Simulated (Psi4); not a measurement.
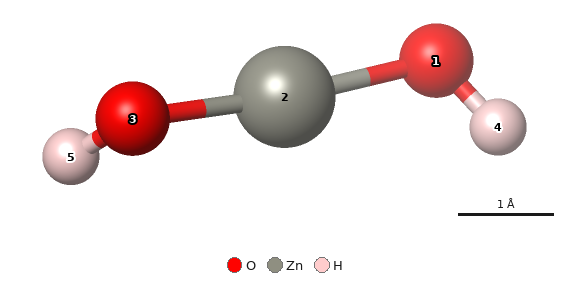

Figure 1. The structure as given in the input (ball-and-stick view, seen at a tilt; atoms are numbered from 1 in the order of the input). Sticks mark near contacts. Bond lengths as drawn: H–O 0.96 Å and O–Zn 1.77 Å.

# Single-point calculation, with input and output: ZnH2O2

The run: single-point calculation of ZnH2O2, SMILES [OH][Zn][OH]. Method and program: PBE/def2-SVPD, RKS (Psi4 1.11).

The geometry comes from this level: PBE0-D4/def2-TZVP.

**What the program printed**
```
Psi4 1.11 release

   => Loading Basis Set <=

    Name: DEF2-SVPD
    Role: ORBITAL
    Keyword: BASIS

         ---------------------------------------------------------
                                   SCF
                              RKS Reference
                        1 Threads,   1525 MiB Core
         ---------------------------------------------------------

  ==> Geometry <==

    Molecular point group: c1
    Full point group: C1

    Geometry (in Angstrom), charge = 0, multiplicity = 1:

       Center              X                  Y                   Z               Mass
    ------------   -----------------  -----------------  -----------------  -----------------
         O           -0.760614748088    -0.074873266086    -1.590668502368    15.994914619570
         ZN          -0.003314748088     0.016326733914     0.001531497632    63.929142010000
         O            0.787185251912    -0.056173266086     1.578431497632    15.994914619570
         H           -1.602014748088     0.378526733914    -1.666068502368     1.007825032230
         H            1.390585251912     0.665626733914     1.763131497632     1.007825032230

  Running in c1 symmetry.

  Rotational constants: A =     11.92366  B =      0.15330  C =      0.15321 [cm^-1]
  Rotational constants: A = 357462.47275  B =   4595.92881  C =   4593.26810 [MHz]
  Nuclear repulsion =  178.092009488127701

  Charge       = 0
  Multiplicity = 1
  Electrons    = 48
  Nalpha       = 24
  Nbeta        = 24

  ==> Algorithm <==

  SCF Algorithm Type is DF.
  DIIS enabled.
  MOM disabled.
  Fractional occupation disabled.
  Guess Type is SAD.
  Energy threshold   = 1.00e-06
  Density threshold  = 1.00e-06
  Integral threshold = 1.00e-12

  ==> Primary Basis <==

  Basis Set: DEF2-SVPD
    Blend: DEF2-SVPD
    Number of shells: 38
    Number of basis functions: 96
    Number of Cartesian functions: 105
    Spherical Harmonics?: true
    Max angular momentum: 3

  ==> DFT Potential <==

   => LibXC <=

    Version 7.1.2

   => Composite Functional: PBE <=

    PBE GGA Exchange-Correlation Functional

    Deriv               =              1
    GGA                 =           TRUE
    Meta                =          FALSE

    Exchange Hybrid     =          FALSE
    MP2 Hybrid          =          FALSE

   => Exchange Functionals <=

    1.0000     XC_GGA_X_PBE

   => Correlation Functionals <=

    1.0000     XC_GGA_C_PBE

   => LibXC Density Thresholds  <==

    XC_GGA_C_PBE:  1.00E-12
    XC_GGA_X_PBE:  1.00E-15

   => Molecular Quadrature <=

    Radial Scheme          =       TREUTLER
    Pruning Scheme         =           NONE
    Nuclear Scheme         =       TREUTLER

    Blocking Scheme        =         OCTREE
    BS radius alpha        =              1
    Pruning alpha          =              1
    Radial Points          =             75
    Spherical Points       =            302
    Total Points           =         109718
    Total Blocks           =            868
    Max Points             =            256
    Max Functions          =             95
    Weights Tolerance      =       1.00E-15

   => Loading Basis Set <=

    Name: (DEF2-SVPD AUX)
    Role: JKFIT
    Keyword: DF_BASIS_SCF

  ==> Integral Setup <==

  DFHelper Memory: AOs need 0.035 GiB; user supplied 0.884 GiB.
  SCF_SUBTYPE=INCORE selected. In-core MEM_DF algorithm will be used.
  Using in-core AOs.

  ==> MemDFJK: Density-Fitted J/K Matrices <==

    J tasked:                   Yes
    K tasked:                    No
    wK tasked:                   No
    Memory [MiB]:               905
    Algorithm:                 Core
    Schwarz Cutoff:           1E-12
    Mask sparsity (%):       0.7812
    Fitting Condition:        1E-10

   => Auxiliary Basis Set <=

  Basis Set: (DEF2-SVPD AUX)
    Blend: DEF2-UNIVERSAL-JKFIT
    Number of shells: 120
    Number of basis functions: 454
    Number of Cartesian functions: 603
    Spherical Harmonics?: true
    Max angular momentum: 6

  Cached 100.0% of DFT collocation blocks in 0.234 [GiB].

  Minimum eigenvalue in the overlap matrix is 1.3914236598E-03.
  Reciprocal condition number of the overlap matrix is 2.5610341717E-04.
    Using symmetric orthogonalization.

  ==> Pre-Iterations <==

  SCF Guess: Superposition of Atomic Densities via on-the-fly atomic UHF (no occupation information).

   -------------------------
    Irrep   Nso     Nmo
   -------------------------
     A         96      96
   -------------------------
    Total      96      96
   -------------------------

  ==> Iterations <==

                           Total Energy        Delta E     RMS |[F,P]|

   @DF-RKS iter SAD: -1927.27647040941770   -1.92728e+03   0.00000e+00
   @DF-RKS iter   1: -1928.26393165932564   -1.92826e+03   2.51704e-02 ODA
   @DF-RKS iter   2: -1928.79161287611169   -5.27681e-01   1.59832e-02 ADIIS+DIIS
   @DF-RKS iter   3: -1929.07749872164254   -2.85886e-01   1.71665e-02 EDIIS+DIIS
   @DF-RKS iter   4: -1929.07749872164254    0.00000e+00   1.92369e-02 EDIIS+DIIS
   @DF-RKS iter   5: -1929.07749872164254    0.00000e+00   1.91971e-02 EDIIS+DIIS
   @DF-RKS iter   6: -1929.07749872164254    0.00000e+00   1.91825e-02 EDIIS+DIIS
   @DF-RKS iter   7: -1929.07749872164254    0.00000e+00   1.91769e-02 EDIIS+DIIS
   @DF-RKS iter   8: -1929.07749872164254    0.00000e+00   1.91741e-02 EDIIS+DIIS
   @DF-RKS iter   9: -1929.07749872164254    0.00000e+00   1.91724e-02 EDIIS+DIIS
   @DF-RKS iter  10: -1929.07749872164254    0.00000e+00   1.91712e-02 EDIIS+DIIS
   @DF-RKS iter  11: -1929.31592310328642   -2.38424e-01   1.78495e-02 EDIIS+DIIS
   @DF-RKS iter  12: -1930.02383737174614   -7.07914e-01   1.04402e-02 EDIIS+DIIS
   @DF-RKS iter  13: -1930.28714845437185   -2.63311e-01   1.84168e-03 ADIIS+DIIS
   @DF-RKS iter  14: -1930.30354898895121   -1.64005e-02   7.64667e-04 ADIIS+DIIS
   @DF-RKS iter  15: -1930.30598933794886   -2.44035e-03   8.80656e-05 ADIIS+DIIS
   @DF-RKS iter  16: -1930.30600099011053   -1.16522e-05   7.21467e-05 ADIIS+DIIS
   @DF-RKS iter  17: -1930.30601484362501   -1.38535e-05   2.54455e-05 DIIS
   @DF-RKS iter  18: -1930.30601700465968   -2.16103e-06   9.02666e-06 DIIS
   @DF-RKS iter  19: -1930.30601716703222   -1.62373e-07   5.34166e-06 DIIS
   @DF-RKS iter  20: -1930.30601726465920   -9.76270e-08   7.68416e-07 Converged
  Energy and wave function converged.

  ==> Post-Iterations <==

   Electrons on quadrature grid:
      Ntotal   =   48.0000049016 ; deviation = 4.902e-06

    Orbital Energies [Eh]
    ---------------------

    Doubly Occupied:

       1A   -345.751557     2A    -41.715721     3A    -36.798018
       4A    -36.797987     5A    -36.796186     6A    -18.758016
       7A    -18.757935     8A     -4.653512     9A     -3.088154
      10A     -3.088098    11A     -3.085837    12A     -0.874306
      13A     -0.863849    14A     -0.496689    15A     -0.460331
      16A     -0.450844    17A     -0.442139    18A     -0.441961
      19A     -0.401219    20A     -0.379267    21A     -0.294784
      22A     -0.282784    23A     -0.253375    24A     -0.253013

    Virtual:

      25A     -0.075916    26A     -0.017461    27A     -0.013692
      28A      0.005053    29A      0.051833    30A      0.089524
      31A      0.101166    32A      0.124347    33A      0.129342
      34A      0.132466    35A      0.150051    36A      0.168576
      37A      0.178572    38A      0.192175    39A      0.207836
      40A      0.231695    41A      0.248914    42A      0.253107
      43A      0.291225    44A      0.306157    45A      0.313165
      46A      0.367867    47A      0.390744    48A      0.470450
      49A      0.481269    50A      0.487963    51A      0.524020
      52A      0.532963    53A      0.547677    54A      0.562818
      55A      0.591759    56A      0.603056    57A      0.675796
      58A      0.679504    59A      0.919262    60A      0.958221
      61A      1.098425    62A      1.101861    63A      1.214718
      64A      1.233552    65A      1.285451    66A      1.297583
      67A      1.331262    68A      1.490608    69A      1.518208
      70A      1.646953    71A      1.651205    72A      1.686727
      73A      1.711966    74A      1.750301    75A      1.776154
      76A      1.907642    77A      2.026869    78A      2.218219
      79A      2.274489    80A      2.742535    81A      2.752840
      82A      2.770380    83A      2.865104    84A      2.947078
      85A      2.948449    86A      2.957075    87A      3.220021
      88A      3.781110    89A      3.789950    90A      6.346633
      91A      6.346634    92A      6.352220    93A      6.352417
      94A      6.367445    95A      6.367737    96A      6.426906

    Final Occupation by Irrep:
              A
    DOCC [    24 ]
    NA   [    24 ]
    NB   [    24 ]

  @DF-RKS Final Energy: -1930.30601726465329

   => Energetics <=

    Nuclear Repulsion Energy =            178.0920094881277009
    One-Electron Energy =               -3044.1883378431098208
    Two-Electron Energy =                1024.3657882582283492
    DFT Exchange-Correlation Energy =     -88.5754771678994786
    Empirical Dispersion Energy =           0.0000000000000000
    VV10 Nonlocal Energy =                  0.0000000000000000
    Total Energy =                      -1930.3060172646532919

Computation Completed

Properties will be evaluated at   0.000000,   0.000000,   0.000000 [a0]

Properties computed using the SCF density matrix

 Multipole Moments:

 ------------------------------------------------------------------------------------
     Multipole            Electronic (a.u.)      Nuclear  (a.u.)        Total (a.u.)
 ------------------------------------------------------------------------------------

 L = 1.  Multiply by 2.5417464519 to convert [e a0] to [Debye]
 Dipole X            :          0.0487273           -0.1857750           -0.1370477
 Dipole Y            :         -0.2409910            0.9176193            0.6766283
 Dipole Z            :         -0.0222513            0.0852491            0.0629979
 Magnitude           :                                                    0.6932364

 ------------------------------------------------------------------------------------

	total time  =         10 seconds =       0.17 minutes

  Variable Map:
  ----------------------------------------------------------------------------
  "CURRENT ENERGY"              =>   -1930.306017264653
  "CURRENT REFERENCE ENERGY"    =>   -1930.306017264653
  "DFT FUNCTIONAL TOTAL ENERGY" =>   -1930.306017264653
  "DFT TOTAL ENERGY"            =>   -1930.306017264653
  "DFT VV10 ENERGY"             =>       0.000000000000
  "DFT XC ENERGY"               =>     -88.575477167899
  "GRID ELECTRONS ALPHA"        =>      24.000002450818
  "GRID ELECTRONS BETA"         =>      24.000002450818
  "GRID ELECTRONS TOTAL"        =>      48.000004901635
  "NUCLEAR REPULSION ENERGY"    =>     178.092009488128
  "ONE-ELECTRON ENERGY"         =>   -3044.188337843110
  "SCF ITERATION ENERGY"        =>   -1930.306017264653
  "SCF ITERATIONS"              =>      20.000000000000
  "SCF TOTAL ENERGY"            =>   -1930.306017264653
  "TWO-ELECTRON ENERGY"         =>    1024.365788258228
  "XC GRID RADIAL POINTS"       =>      75.000000000000
  "XC GRID SPHERICAL POINTS"    =>     302.000000000000
  "XC GRID TOTAL POINTS"        =>  109718.000000000000

  Array Variable Map:
  ----------------------------------------------------------------------------
  "CURRENT DIPOLE"              =>      -0.137047731786 ... 0.062997857773 1 by 3
  "SCF DIPOLE"                  =>      -0.137047731786 ... 0.062997857773 1 by 3
  "SCF TOTAL ENERGIES"          =>   -1930.306017264653 ... -1930.306017264653 1 by 1

    Psi4 run time: 0:00:10.81
```

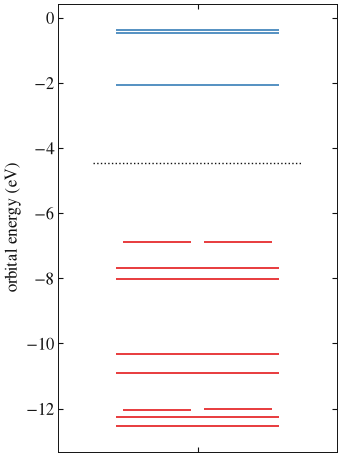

Figure 2. Orbital energies near the frontier; the dotted line parts filled from empty levels, and levels within 0.02 eV of each other stand side by side. Highest filled −6.88 eV, lowest empty −2.07 eV, 4.81 eV apart.

This output came from the following input.

**Input (h2o2zn.in)**
```
memory 1600 mb

molecule {
  0 1
  O     -0.713000    -0.275500    -1.616200
  Zn     0.044300    -0.184300    -0.024000
  O      0.834800    -0.256800     1.552900
  H     -1.554400     0.177900    -1.691600
  H      1.438200     0.465000     1.737600
  units angstrom
  symmetry c1
}

set basis def2-SVPD
set reference rks
set scf_type df
set orbital_optimizer_package ooo

energy('pbe')
print_variables()
```

Launched with:
```bash
psi4 -i h2o2zn.in -o h2o2zn.out -n 1
```

**Results in brief**

```tsv
quantity	value
outcome	converged
total energy	−1930.306017 hartree
basis functions	96
HOMO	−6.88 eV
LUMO	−2.07 eV
dipole moment	1.76 D
hardware	1 thread of Intel Xeon @ 2.50GHz (Skylake/Cascade Lake), 64 GiB of memory available, shared host
wall time	12 s
peak memory	0.49 GiB
```
